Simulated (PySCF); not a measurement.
```xyz
18
charge 0, multiplicity 1
C    -2.1006    1.2730   -0.0534
Si   -1.1055   -0.1982    0.5549
C    -1.5706   -1.7827   -0.3328
C     0.7170    0.1135    0.2576
O     1.3215    1.1966    0.8363
C     2.6117    1.2221    0.4756
C     2.9120    0.1727   -0.3433
C     1.6835   -0.5302   -0.4727
F     1.5070   -1.6299   -1.1880
H    -3.1706    1.1439    0.1739
H    -1.9898    1.3964   -1.1418
H    -1.7580    2.1997    0.4323
H    -1.3153   -0.3463    2.0307
H    -2.6430   -1.9950   -0.2016
H    -1.3636   -1.7035   -1.4108
H    -1.0003   -2.6384    0.0582
H     3.2092    2.0406    0.8705
H     3.8690   -0.0733   -0.7958
```

Describe the molecule in this file.

The molecule is C₆H₉FOSi. SMILES: `C[SiH](C)c1occc1F`. Independent rings (smallest set): 1 of 5 members, 1 of them aromatic. Among its groups: C–F bond, Si–H bond. This geometry has C1 symmetry. Coordination: 2 C tetrahedral; 1 Si tetrahedral; 4 C trigonal planar; 1 O bent.

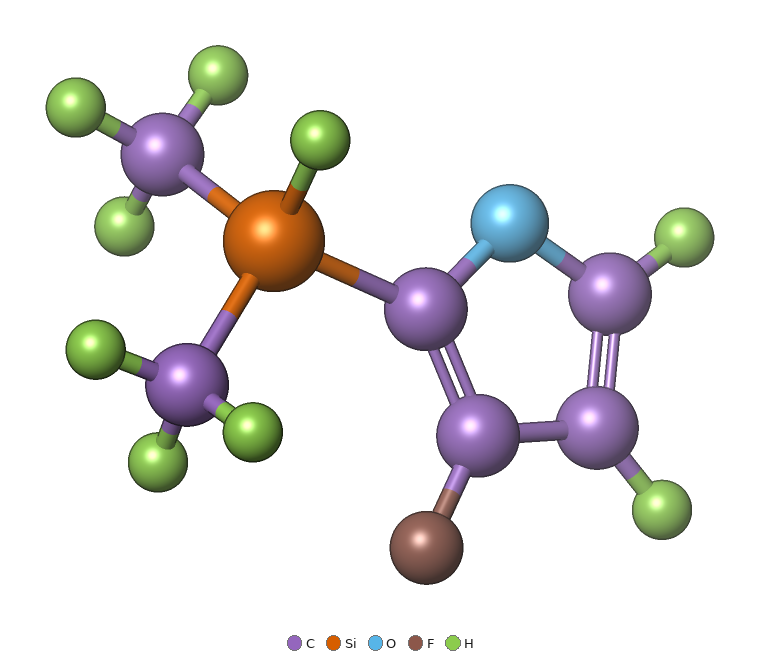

The picture comes from a calculation with PySCF.

Timing: the PBE0/pcSseg-1 NMR shielding run behind this (18 atoms in its input) took 67 s of wall time on one thread of Arm Neoverse N1, with a peak memory of 1.2 GiB. The host was shared with other jobs.
